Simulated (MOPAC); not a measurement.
**C3H4N2 (SMILES C=C(N)C#N) at PM6-D3H4**

Aim: the vertical ionisation energy of C3H4N2 at PM6-D3H4, from 2 runs. 

The results are computed with MOPAC 23.2.5.

4 further runs of the same task are left out: 4 set aside as unsound or not needed.

## (1) The molecule

C3H4N2 has 9 atoms, charge 0, and is taken as a singlet. SMILES: `C=C(N)C#N`. Geometry: optimised at PM6-D3H4. This is one conformer, not always the lowest.

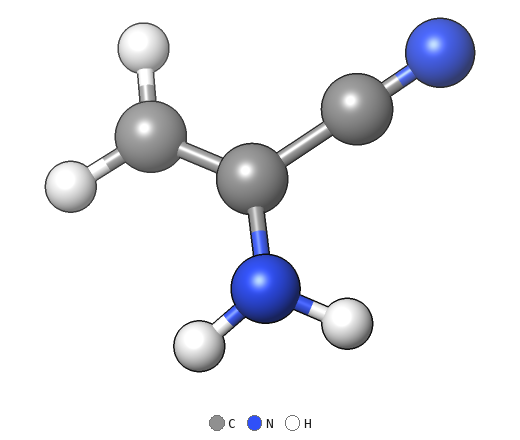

Viewed from a chosen angle; carbon grey, nitrogen blue, hydrogen white.

## (2) Vibrational wavenumbers at PM6-D3H4

c3h4n2.mop

```
pm6-d3h4 thermo(200,600,200) singlet force aux(precision=6) threads=1
PM6-D3H4 frequencies
C=C(N)C#N
C      0.722512 +1     1.092292 +1    -0.242017 +1
C     -0.032448 +1    -0.006937 +1    -0.079415 +1
N      0.344256 +1    -1.139100 +1     0.686750 +1
C     -1.290730 +1    -0.155071 +1    -0.781599 +1
N     -2.293586 +1    -0.259946 +1    -1.344407 +1
H      0.433145 +1     1.890243 +1    -0.921949 +1
H      1.665561 +1     1.242025 +1     0.274408 +1
H     -0.423791 +1    -1.716794 +1     1.032487 +1
H      1.100178 +1    -0.976621 +1     1.354673 +1
```

Run with:

```bash
mopac c3h4n2.mop
```

c3h4n2.out:

```text
MOPAC v23.2.5
PM6-D3H4 CALCULATION RESULTS
[...]
           Empirical Formula: C3 H4 N2  =     9 atoms
      MOLECULAR POINT GROUP   :   C1
[...]
 DIPOLE           X         Y         Z       TOTAL
 POINT-CHG.    -0.679     2.491     0.910     2.737
 HYBRID        -0.106     0.586     0.682     0.905
 SUM           -0.784     3.077     1.592     3.552
          GRADIENT NORM =   0.13658
[...]
          ZERO POINT ENERGY      39.439 KCAL/MOL
[...]
 FREQUENCY           218.11         C 2 -- N 3         +19.6% (241.5%)      0.0%
[...]
 FREQUENCY           255.44         N 3 -- H 8         +45.3% (169.6%)      0.5%
[...]
 FREQUENCY          2710.29         C 1 -- H 6         +50.6% ( 74.0%)     98.6%
[...]
 FREQUENCY          2770.76         N 3 -- H 8         +50.4% ( 73.4%)     98.1%
[...]
 FREQUENCY          2826.76         C 1 -- H 7         +49.1% ( 68.4%)     96.9%
[...]
 FREQUENCY          2858.16         N 3 -- H 9         +49.7% ( 68.5%)     98.2%
[...]
   TEMP. (K)   PARTITION FUNCTION   H.O.F.    ENTHALPY  HEAT CAPACITY ENTROPY
                                   KCAL/MOL   CAL/MOLE    CAL/K/MOL  CAL/K/MOL
 298.00  VIB.     0.4027D+01                  1537.2172    12.2913     7.9268
         ROT.     0.7799D+05                   888.2803     2.9808    25.3653
         INT.     0.3141D+06                  2425.4976    15.2721    33.2920
         TRA.     0.5430D+27                  1480.4672     4.9680    38.5696
         TOT.                       49.118    3905.9647    20.2401    71.8616
 200.00  VIB.     0.1843D+01                   557.1176     7.5936     4.0009
         ROT.     0.4288D+05                   596.1613     2.9808    24.1766
[...]
           FORCE CONSTANT IN CARTESIAN COORDINATES (Millidynes/A)
    ATOM   CHEMICAL       X               Y               Z
   NUMBER   SYMBOL  FORCE CONSTANT  FORCE CONSTANT  FORCE CONSTANT
      1       C       12.756482        6.634128        1.944445
      2       C       14.298393        9.895930        2.174430
      3       N        8.039055        8.531543        1.463773
      4       C        7.915175       19.193963        1.609633
      5       N        5.390727       15.106910        0.439412
      6       H        1.815563        3.185665        0.357836
      7       H        1.873556        3.145782        0.345268
      8       H        3.979788        1.121387        0.611709
      9       H        1.773539        3.500444        0.458554
[...]
 * JOB ENDED NORMALLY *
[...]
```

Wall time 0.16 s (1 thread of Arm Neoverse N1, shared host).

## (3) The doublet cation: a single-point energy at PM6-D3H4

input.mop

```
DISP 1SCF CHARGE=1 PM6-D3H4 AUX(PRECISION=6) T=10M THREADS=1


C      0.722512 +1     1.092292 +1    -0.242017 +1
C     -0.032448 +1    -0.006937 +1    -0.079415 +1
N      0.344256 +1    -1.139100 +1     0.686750 +1
C     -1.290730 +1    -0.155071 +1    -0.781599 +1
N     -2.293586 +1    -0.259946 +1    -1.344407 +1
H      0.433145 +1     1.890243 +1    -0.921949 +1
H      1.665561 +1     1.242025 +1     0.274408 +1
H     -0.423791 +1    -1.716794 +1     1.032487 +1
H      1.100178 +1    -0.976621 +1     1.354673 +1
```

Run with:

```bash
mopac input.mop
```

input.out:

```text
MOPAC v23.2.5
PM6-D3H4 CALCULATION RESULTS
[...]
           Empirical Formula: C3 H4 N2  =     9 atoms
      MOLECULAR POINT GROUP   :   C1
[...]
     SCF FIELD WAS ACHIEVED
[...]
                              SUM =        255.55927 KCAL/MOL = FINAL HEAT OF FORMATION
          TOTAL ENERGY            =       -770.61909 EV
          ELECTRONIC ENERGY       =      -2539.11528 EV
          CORE-CORE REPULSION     =       1768.49619 EV
          COSMO AREA              =        111.69 SQUARE ANGSTROMS
          COSMO VOLUME            =         94.80 CUBIC ANGSTROMS
          IONIZATION POTENTIAL    =         17.022467 EV
          ALPHA SOMO LUMO (EV)    =        -17.022 -6.607
          BETA  SOMO LUMO (EV)    =        -17.638 -8.431
          NO. OF ALPHA ELECTRONS  =         13
          NO. OF BETA  ELECTRONS  =         12
          MOLECULAR WEIGHT        =         68.0780         POINT GROUP:  C1
[...]
                             CARTESIAN COORDINATES
   1    C        0.722512000     1.092292000    -0.242017000
   2    C       -0.032448000    -0.006937000    -0.079415000
   3    N        0.344256000    -1.139100000     0.686750000
   4    C       -1.290730000    -0.155071000    -0.781599000
   5    N       -2.293586000    -0.259946000    -1.344407000
   6    H        0.433145000     1.890243000    -0.921949000
   7    H        1.665561000     1.242025000     0.274408000
   8    H       -0.423791000    -1.716794000     1.032487000
   9    H        1.100178000    -0.976621000     1.354673000
           Empirical Formula: C3 H4 N2  =     9 atoms
      MOLECULAR POINT GROUP   :   C1
[...]
              NET ATOMIC CHARGES AND DIPOLE CONTRIBUTIONS
  ATOM NO.   TYPE          CHARGE      No. of ELECS.   s-Pop       p-Pop
    1          C          -0.101495        4.1015     1.15855     2.94294
    2          C           0.144100        3.8559     1.07579     2.78011
    3          N          -0.032229        5.0322     1.46805     3.56417
    4          C          -0.093728        4.0937     1.11491     2.97882
    5          N           0.073079        4.9269     1.80042     3.12651
    6          H           0.230276        0.7697     0.76972
    7          H           0.203927        0.7961     0.79607
    8          H           0.295814        0.7042     0.70419
    9          H           0.280255        0.7197     0.71974
 DIPOLE           X         Y         Z       TOTAL
 POINT-CHG.     4.575    -0.266     3.837     5.977
 HYBRID         0.591    -0.155     0.721     0.945
 SUM            5.167    -0.421     4.558     6.903
[...]
                    (S**2)  =    0.835593
[...]
 * JOB ENDED NORMALLY *
[...]
```

Wall time 0.04 s (1 thread of Arm Neoverse N1, shared host).

## (4) Outcome

At PM6-D3H4:

| quantity | value |
| --- | --- |
| run 2, PM6-D3H4: heat of formation | 49.1 kcal/mol |
| run 2, PM6-D3H4: lowest harmonic wavenumber | 218 cm⁻¹ |
| run 2, PM6-D3H4: highest harmonic wavenumber | 2858 cm⁻¹ |
| run 2, PM6-D3H4: zero-point energy | 165.0 kJ/mol |
| doublet cation: total energy | -28.31973 Eh |
| doublet cation: HOMO energy (over α and β) | -17.02 eV |
| doublet cation: LUMO energy (over α and β) | -8.43 eV |
| doublet cation: dispersion energy | -2.71 kJ/mol |
| doublet cation: heat of formation | 255.6 kcal/mol |
| doublet cation: ⟨S²⟩ | 0.836 |
| vertical ionisation energy (to the doublet cation) | 8.952 eV |

Removing an electron at fixed nuclei costs 8.95 eV (864 kJ/mol). All 21 modes (run 2, PM6-D3H4) are real, so the shape is a minimum at this level.
